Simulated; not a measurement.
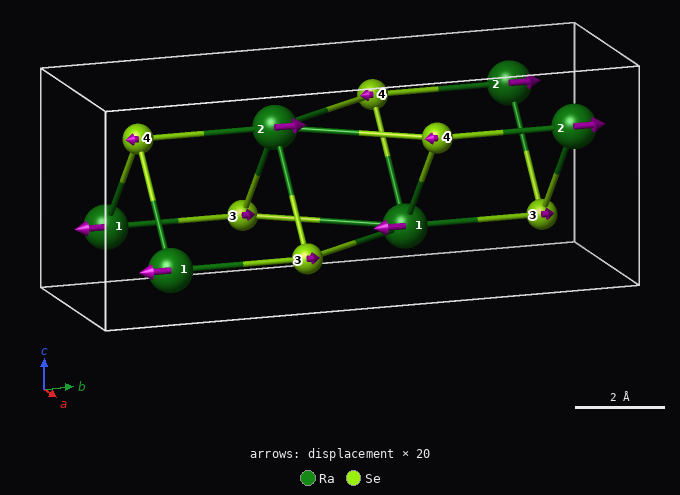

This is a relaxation of crystalline RaSe (built on the CrB type) (coarse preliminary run). The starting structure is drawn; purple arrows show the displacements (the part carried along by the change of the cell is left out), magnified 20 times.

A ball-and-stick model of the conventional cell (2 times the calculation's cell), seen slightly off an axis. Lengths and directions refer to the drawn axes.

Case: volume 35.698 Å^3/atom.

The calculation used DFT PBEsol, scalar-relativistic, plane waves, PAW. Settings: plane-wave cutoff 600 eV; k-point mesh 4 × 4 × 4; occupations gaussian; smearing width 0.05 eV; no spin polarisation; cell relaxed at fixed volume; force threshold 0.04 eV/Å; at most 40 steps.

Question: Atoms of which element are displaced furthest, and by how much?

Answer: Radium: up to 0.038 Å, against 0.015 Å for selenium.

Question: What did the optimiser do to the structure, and how much energy did it gain?

Answer: Over 2 accepted moves (3 points after the start) the energy falls by 2.8 meV per atom. Largest force component: 0.1 eV/Å at the start, 0.028 eV/Å at the end. Pressure: −0.08 GPa at the start and −0.51 GPa at the end. The SCF was repeated once at an unchanged geometry on a basis and grid sized afresh for the cell, which shifted the energy by less than 0.05 meV per atom at most. The largest moves relative to the cell, 0.038 Å, are those of Ra1 and Ra2. Ra2 goes along +b. Largest moves by element: Ra 0.038 Å, Se 0.015 Å. The drawn cell changes at constant volume: a 4.358 → 4.346 Å (−0.3 %), b 12.823 → 12.647 Å (−1.4 %), c 5.111 → 5.196 Å (+1.7 %). Some distances before and after: Ra1–Se3 3.808 → 3.726 Å, Ra1–Se4 3.358 → 3.387 Å, Ra1–Se3 (another image) 3.289 → 3.297 Å. The space group stays Cmcm (No. 63). The run took of the order of 2.3 core-minutes on a shared host.
